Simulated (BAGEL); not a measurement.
# AlHBr (SMILES [AlH][Br]) at UHF/cc-pVTZ (density fitting with qzvpp-jkfit)

Aim: the electronic atomisation energy of AlHBr at UHF/cc-pVTZ (density fitting with qzvpp-jkfit), from 4 runs. 

Program for the calculation: BAGEL 1.2.2.

24 further runs of the same task are left out: 6 for a known fault of the program, 18 set aside as unsound or not needed.

### Step 1. The system as given

AlHBr has 3 atoms, charge 0, and is taken as a doublet. As SMILES, `[AlH][Br]`. The shape is that of a PBE0-D4/def2-TZVP optimisation.

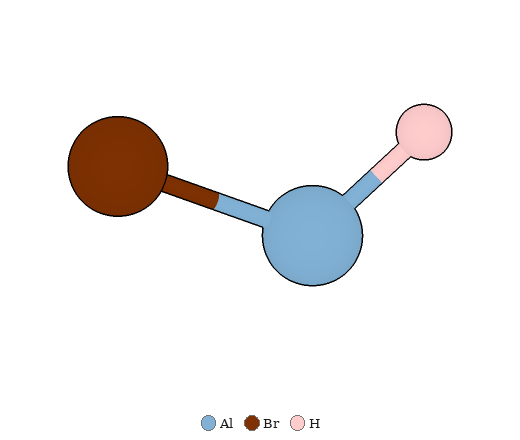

Viewed from a chosen angle; aluminium light blue, bromine brown, hydrogen pink.

### Step 2. The energy at UHF/cc-pVTZ (density fitting with qzvpp-jkfit)

The input, input.json:

```json
{ "bagel": [

{
  "title": "molecule",
  "basis": "cc-pvtz.json",
  "df_basis": "qzvpp-jkfit",
  "angstrom": true,
  "geometry": [
    { "atom": "Al", "xyz": [   -0.296700,   -0.628000,   -0.239100 ] },
    { "atom": "Br", "xyz": [    1.584500,    0.008600,    0.871100 ] },
    { "atom": "H", "xyz": [   -1.298900,    0.554600,   -0.645300 ] }
  ]
},
{
  "title": "uhf",
  "nopen": 1
},
{
  "title": "print",
  "file": "orbitals.molden",
  "orbitals": true
}

]}
```

The basis set cc-pVTZ is read from a file made from the Basis Set Exchange's data (not shown).

Launch:

```sh
$ BAGEL_NUM_THREADS=1 BAGEL input.json > input.out
```

Log:

```text
* using 1 threads per process

  ===============================================================
  ===============================================================

  *** Geometry ***

  { "atom" : "Al", "xyz" : [     -0.560682,     -1.186748,     -0.451834 ] },
  { "atom" : "Br", "xyz" : [      2.994271,      0.016252,      1.646140 ] },
  { "atom" : "H", "xyz" : [     -2.454565,      1.048042,     -1.219440 ] },

  Number of auxiliary basis functions:      412

  Since a DF basis is specified, we compute 2- and 3-index integrals:
    o Being stored without compression. Storage requirement is 0.027 GB

  Number of basis functions:       91
  Number of electrons      :       49

    * METHOD: MOLECULE                             0.21

  *** Open-shell HF ***

  === Nuclear Repulsion ===
   115.7241187454

      * DIIS with orbital gradients will be used.

  === UHF iteration (cc-pvtz.json) ===
      0      -2814.96081651          0.01254019           0.12
      1      -2814.99814495          0.00614340           0.11
      2      -2815.00538871          0.00286184           0.11
      3      -2815.00707207          0.00092022           0.11
      4      -2815.00771940          0.00021737           0.11
      5      -2815.00778030          0.00007567           0.11
      6      -2815.00779685          0.00003054           0.11
      7      -2815.00780113          0.00001752           0.11
      8      -2815.00780293          0.00000545           0.11
      9      -2815.00780301          0.00000203           0.11
     10      -2815.00780302          0.00000082           0.11
     11      -2815.00780303          0.00000040           0.11
     12      -2815.00780303          0.00000020           0.11
     13      -2815.00780303          0.00000009           0.11
     14      -2815.00780303          0.00000006           0.11
     15      -2815.00780303          0.00000004           0.11
     16      -2815.00780303          0.00000002           0.11
     17      -2815.00780303          0.00000001           0.11
    * SCF iteration converged.

    * S^2 (UHF) is 0.7569

    * Permanent dipole moment:
           (    0.512255,     0.357548,     0.324734) a.u.

    * METHOD: UHF                                  2.25

    * METHOD: PRINT                                0.02

  ===============================================================
```

Run time: 2.6 s. Hardware: 1 thread of Arm Neoverse V1, shared host; peak memory 0.11 GiB.

### Step 3. The Al atom

The input, calc.json:

```json
{ "bagel" : [

{
  "title" : "molecule",
  "basis" : "cc-pvtz.json",
  "df_basis" : "qzvpp-jkfit",
  "angstrom" : true,
  "geometry" : [
    { "atom" : "Al", "xyz" : [       0.000000,       0.000000,       0.000000 ] }
  ]
},

{
  "title" : "uhf",
  "nopen" : 1
},

{
  "title" : "print",
  "file" : "orbitals.molden",
  "orbitals" : true
}

]}
```

The basis set cc-pVTZ is read from a file made from the Basis Set Exchange's data (not shown).

Run the same way, it converges to -241.87905 Eh (log not shown).

### Step 4. The Br atom

Changes to calc.json since step 3:

```diff
@@ -8,3 +8,3 @@
   "geometry" : [
-    { "atom" : "Al", "xyz" : [       0.000000,       0.000000,       0.000000 ] }
+    { "atom" : "Br", "xyz" : [       0.000000,       0.000000,       0.000000 ] }
   ]
```

The basis set cc-pVTZ is read from a file made from the Basis Set Exchange's data (not shown).

Run the same way, it converges to -2572.44507 Eh (log not shown).

### Step 5. The H atom

The input, job.json:

```json
{ "bagel" : [

{
  "title" : "molecule",
  "basis" : "cc-pvtz.json",
  "df_basis" : "qzvpp-jkfit",
  "angstrom" : true,
  "geometry" : [
    { "atom" : "H", "xyz" : [    0.000000,    0.000000,    0.000000 ] }
  ]
},
{
  "title" : "uhf",
  "nopen" : 1
},
{
  "title" : "print",
  "file" : "orbitals.molden",
  "orbitals" : true
}

]}
```

The basis set cc-pVTZ is read from a file made from the Basis Set Exchange's data (not shown).

Run the same way, it converges to -0.49981 Eh (log not shown).

### Step 6. What came out

At UHF/cc-pVTZ (density fitting with qzvpp-jkfit):

| quantity | value |
| --- | --- |
| molecule: total energy | -2815.00780 Eh |
| molecule: dipole moment | 1.79 D |
| molecule: ⟨S²⟩ | 0.757 |
| Al atom: total energy | -241.87905 Eh |
| Al atom: dipole moment | 0.00 D |
| Al atom: ⟨S²⟩ | 0.770 |
| Br atom: total energy | -2572.44507 Eh |
| Br atom: dipole moment | 0.00 D |
| Br atom: ⟨S²⟩ | 0.759 |
| H atom: total energy | -0.49981 Eh |
| H atom: dipole moment | 0.00 D |
| H atom: ⟨S²⟩ | 0.750 |
| electronic atomisation energy | 5.004 eV |

**Reading.** Taking the molecule apart into free atoms costs 5.00 eV (115 kcal/mol), before zero-point energy and without spin-orbit coupling. Hartree–Fock lacks the correlation of the bonding pairs, which as a rule makes this value much too low; in minimal bases other errors can mask that.
